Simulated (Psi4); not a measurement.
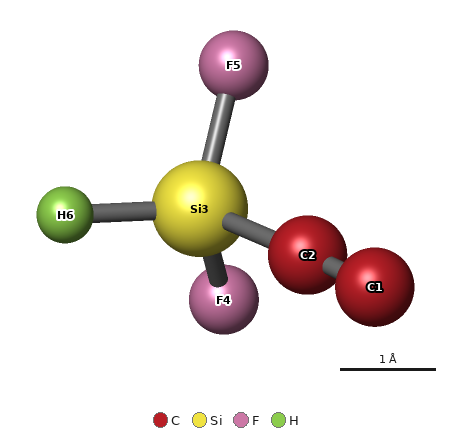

*The input geometry (ball-and-stick view, seen at a tilt; atoms are numbered from 1 in the order of the input).*

## Single-point calculation, with input and output: C2HF2Si (charge −1)

System: C2HF2Si, charge −1.
Method: CAM-B3LYP/def2-SVPD, RKS (Psi4 1.11).

The geometry was optimised with CAM-B3LYP/def2-SVPD.

## Input file (c2hf2si.py)
```python
import psi4

psi4.set_memory('1600 MB')
psi4.set_num_threads(1)
psi4.set_output_file('output.dat', False)

with open('c2hf2si.xyz') as f:
    atoms = ''.join(f.readlines()[2:])
mol = psi4.geometry('-1 1\n' + atoms + 'symmetry c1')

options = {'basis': 'def2-SVPD'}
psi4.set_options(options)

e, wfn = psi4.energy('CAM-B3LYP', return_wfn=True)
print(f'total energy {e:.8f} hartree = {e * 27.211386:.5f} eV')
```

## File c2hf2si.xyz
```
6
C2HF2Si
C      0.864033    -2.100076     1.051414
C      0.448133    -1.089019     0.519502
Si    -0.182893     0.461491    -0.184662
F     -1.503523     0.134809    -1.056790
F      0.922563     1.056029    -1.202441
H     -0.509297     1.480011     0.820464
```

Run on 1 thread of AMD EPYC (Zen 3), 176 GiB of memory available, shared host.

Launched with:
```bash
python c2hf2si.py
```

## Log
```
Psi4 1.11 release

   => Loading Basis Set <=

    Name: DEF2-SVPD
    Role: ORBITAL
    Keyword: BASIS

         ---------------------------------------------------------
                                   SCF
                              RKS Reference
                        1 Threads,   1525 MiB Core
         ---------------------------------------------------------

  ==> Geometry <==

    Molecular point group: c1
    Full point group: C1

    Geometry (in Angstrom), charge = -1, multiplicity = 1:

       Center              X                  Y                   Z               Mass
    ------------   -----------------  -----------------  -----------------  -----------------
         C            0.874160179759    -2.086420181545     1.363677068301    12.000000000000
         C            0.458260179759    -1.075363181545     0.831765068301    12.000000000000
         SI          -0.172765820241     0.475146818455     0.127601068301    27.976926534650
         F           -1.493395820241     0.148464818455    -0.744526931699    18.998403162730
         F            0.932690179759     1.069684818455    -0.890177931699    18.998403162730
         H           -0.499169820241     1.493666818455     1.132727068301     1.007825032230

  Running in c1 symmetry.

  Rotational constants: A =      0.22352  B =      0.10387  C =      0.07833 [cm^-1]
  Rotational constants: A =   6700.90648  B =   3114.08736  C =   2348.22958 [MHz]
  Nuclear repulsion =  199.847287955647573

  Charge       = -1
  Multiplicity = 1
  Electrons    = 46
  Nalpha       = 23
  Nbeta        = 23

  ==> Algorithm <==

  SCF Algorithm Type is DF.
  DIIS enabled.
  MOM disabled.
  Fractional occupation disabled.
  Guess Type is SAD.
  Energy threshold   = 1.00e-06
  Density threshold  = 1.00e-06
  Integral threshold = 1.00e-12

  ==> Primary Basis <==

  Basis Set: DEF2-SVPD
    Blend: DEF2-SVPD
    Number of shells: 48
    Number of basis functions: 118
    Number of Cartesian functions: 128
    Spherical Harmonics?: true
    Max angular momentum: 2

  ==> DFT Potential <==

   => LibXC <=

    Version 7.1.2

   => Composite Functional: CAM-B3LYP <=

    CAM-B3LYP Hyb-GGA Exchange-Correlation Functional

    Deriv               =              1
    GGA                 =           TRUE
    Meta                =          FALSE

    Exchange Hybrid     =           TRUE
    MP2 Hybrid          =          FALSE

   => Exchange Functionals <=

    0.3500         Becke 88 [omega = 0.3300]
    0.4600   Short-range recipe for B88 functional - erf [omega = 0.3300]

   => Exact (HF) Exchange <=

    0.4600            HF,LR [omega = 0.3300]
    0.1900               HF

   => Correlation Functionals <=

    0.1900   Vosko, Wilk & Nusair (VWN5)
    0.8100   Lee, Yang & Parr

   => LibXC Density Thresholds  <==

    XC_HYB_GGA_XC_CAM_B3LYP:  1.00E-14

   => Molecular Quadrature <=

    Radial Scheme          =       TREUTLER
    Pruning Scheme         =           NONE
    Nuclear Scheme         =       TREUTLER

    Blocking Scheme        =         OCTREE
    BS radius alpha        =              1
    Pruning alpha          =              1
    Radial Points          =             75
    Spherical Points       =            302
    Total Points           =         131090
    Total Blocks           =           1047
    Max Points             =            256
    Max Functions          =            116
    Weights Tolerance      =       1.00E-15

   => Loading Basis Set <=

    Name: (DEF2-SVPD AUX)
    Role: JKFIT
    Keyword: DF_BASIS_SCF

  ==> Integral Setup <==

  DFHelper Memory: AOs need 0.143 GiB; user supplied 0.741 GiB.
  SCF_SUBTYPE=INCORE selected. In-core MEM_DF algorithm will be used.
  Using in-core AOs.

  ==> MemDFJK: Density-Fitted J/K Matrices <==

    J tasked:                   Yes
    K tasked:                   Yes
    wK tasked:                  Yes
    Omega:                3.300E-01
    Memory [MiB]:               759
    Algorithm:                 Core
    Schwarz Cutoff:           1E-12
    Mask sparsity (%):       0.7038
    Fitting Condition:        1E-10

   => Auxiliary Basis Set <=

  Basis Set: (DEF2-SVPD AUX)
    Blend: DEF2-UNIVERSAL-JKFIT
    Number of shells: 144
    Number of basis functions: 450
    Number of Cartesian functions: 539
    Spherical Harmonics?: true
    Max angular momentum: 4

  Cached 100.0% of DFT collocation blocks in 0.376 [GiB].

  Minimum eigenvalue in the overlap matrix is 1.3129045267E-04.
  Reciprocal condition number of the overlap matrix is 1.7268585189E-05.
    Using symmetric orthogonalization.

  ==> Pre-Iterations <==

  SCF Guess: Superposition of Atomic Densities via on-the-fly atomic UHF (no occupation information).

   -------------------------
    Irrep   Nso     Nmo
   -------------------------
     A        118     118
   -------------------------
    Total     118     118
   -------------------------

  ==> Iterations <==

                           Total Energy        Delta E     RMS |[F,P]|

   @DF-RKS iter SAD:  -564.66182236046939   -5.64662e+02   0.00000e+00
   @DF-RKS iter   1:  -565.41096161228290   -7.49139e-01   6.27273e-03 DIIS/ADIIS
   @DF-RKS iter   2:  -565.31549598771585    9.54656e-02   7.48351e-03 DIIS/ADIIS
   @DF-RKS iter   3:  -565.70052119486229   -3.85025e-01   7.74023e-04 DIIS/ADIIS
   @DF-RKS iter   4:  -565.70288876007726   -2.36757e-03   5.79072e-04 DIIS/ADIIS
   @DF-RKS iter   5:  -565.70524556884527   -2.35681e-03   4.59857e-05 DIIS
   @DF-RKS iter   6:  -565.70526447527584   -1.89064e-05   1.08013e-05 DIIS
   @DF-RKS iter   7:  -565.70526553183049   -1.05655e-06   5.94800e-06 DIIS
   @DF-RKS iter   8:  -565.70526576599514   -2.34165e-07   1.01883e-06 DIIS
   @DF-RKS iter   9:  -565.70526577860392   -1.26088e-08   1.73408e-07 DIIS
  Energy and wave function converged.

  ==> Post-Iterations <==

   Electrons on quadrature grid:
      Ntotal   =   45.9999821834 ; deviation = -1.782e-05

    Orbital Energies [Eh]
    ---------------------

    Doubly Occupied:

       1A    -66.126916     2A    -24.623103     3A    -24.623061
       4A    -10.022262     5A    -10.004507     6A     -5.278784
       7A     -3.644504     8A     -3.642293     9A     -3.638707
      10A     -1.118523    11A     -1.099917    12A     -0.587746
      13A     -0.502896    14A     -0.425650    15A     -0.406603
      16A     -0.401473    17A     -0.363803    18A     -0.351822
      19A     -0.343148    20A     -0.275071    21A     -0.128282
      22A     -0.127853    23A     -0.114784

    Virtual:

      24A      0.173131    25A      0.202237    26A      0.217147
      27A      0.236384    28A      0.260942    29A      0.261523
      30A      0.289884    31A      0.299348    32A      0.306649
      33A      0.330941    34A      0.333789    35A      0.343814
      36A      0.363309    37A      0.379689    38A      0.379917
      39A      0.391320    40A      0.397068    41A      0.415061
      42A      0.426834    43A      0.444098    44A      0.463438
      45A      0.484100    46A      0.495654    47A      0.508423
      48A      0.544266    49A      0.547168    50A      0.555332
      51A      0.562629    52A      0.574273    53A      0.585252
      54A      0.604549    55A      0.655806    56A      0.662909
      57A      0.671290    58A      0.708008    59A      0.715950
      60A      0.770548    61A      0.792506    62A      0.800711
      63A      0.846683    64A      0.848538    65A      0.861387
      66A      0.866783    67A      0.889986    68A      0.916568
      69A      0.919877    70A      0.982251    71A      1.006982
      72A      1.016264    73A      1.050564    74A      1.055642
      75A      1.077257    76A      1.125800    77A      1.128952
      78A      1.152186    79A      1.161297    80A      1.175517
      81A      1.185724    82A      1.262890    83A      1.265779
      84A      1.297035    85A      1.353522    86A      1.462495
      87A      1.541958    88A      1.631550    89A      1.665197
      90A      1.760870    91A      1.847726    92A      1.949883
      93A      1.967236    94A      1.981778    95A      1.997742
      96A      2.032859    97A      2.036026    98A      2.053023
      99A      2.099202   100A      2.252574   101A      2.341864
     102A      2.352674   103A      2.373700   104A      2.439928
     105A      2.739641   106A      2.888413   107A      2.898950
     108A      3.418990   109A      3.545665   110A      3.559258
     111A      3.562803   112A      3.565718   113A      3.588720
     114A      3.603427   115A      3.603670   116A      3.614399
     117A      3.732862   118A      3.834278

    Final Occupation by Irrep:
              A
    DOCC [    23 ]
    NA   [    23 ]
    NB   [    23 ]

  @DF-RKS Final Energy:  -565.70526577860392

   => Energetics <=

    Nuclear Repulsion Energy =            199.8472879556475732
    One-Electron Energy =               -1188.0340236119934616
    Two-Electron Energy =                 462.2183027988226058
    DFT Exchange-Correlation Energy =     -39.7368329210804063
    Empirical Dispersion Energy =           0.0000000000000000
    VV10 Nonlocal Energy =                  0.0000000000000000
    Total Energy =                       -565.7052657786036889

Computation Completed

Properties will be evaluated at   0.000000,   0.000000,   0.000000 [a0]

Properties computed using the SCF density matrix

 Multipole Moments:

 ------------------------------------------------------------------------------------
     Multipole            Electronic (a.u.)      Nuclear  (a.u.)        Total (a.u.)
 ------------------------------------------------------------------------------------

 L = 1.  Multiply by 2.5417464519 to convert [e a0] to [Debye]
 Dipole X            :         -1.2288447            0.0572211           -1.1716237
 Dipole Y            :          2.6026328            0.2614792            2.8641120
 Dipole Z            :         -4.0064950            2.6067847           -1.3997102
 Magnitude           :                                                    3.3963257

 ------------------------------------------------------------------------------------

	total time  =         14 seconds =       0.23 minutes
```

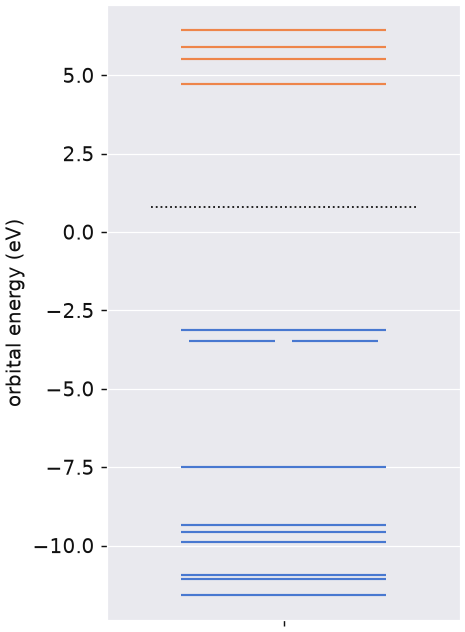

*Orbital energies near the frontier; the dotted line parts filled from empty levels, and levels within 0.02 eV of each other stand side by side.*

Highest filled −3.12 eV, lowest empty 4.71 eV, 7.83 eV apart.

## Results in brief

| quantity | value |
| --- | --- |
| outcome | converged |
| total energy | −565.705266 hartree |
| basis functions | 118 |
| HOMO | −3.12 eV |
| LUMO | 4.71 eV |
| wall time | 17 s |
| peak memory | 0.73 GiB |
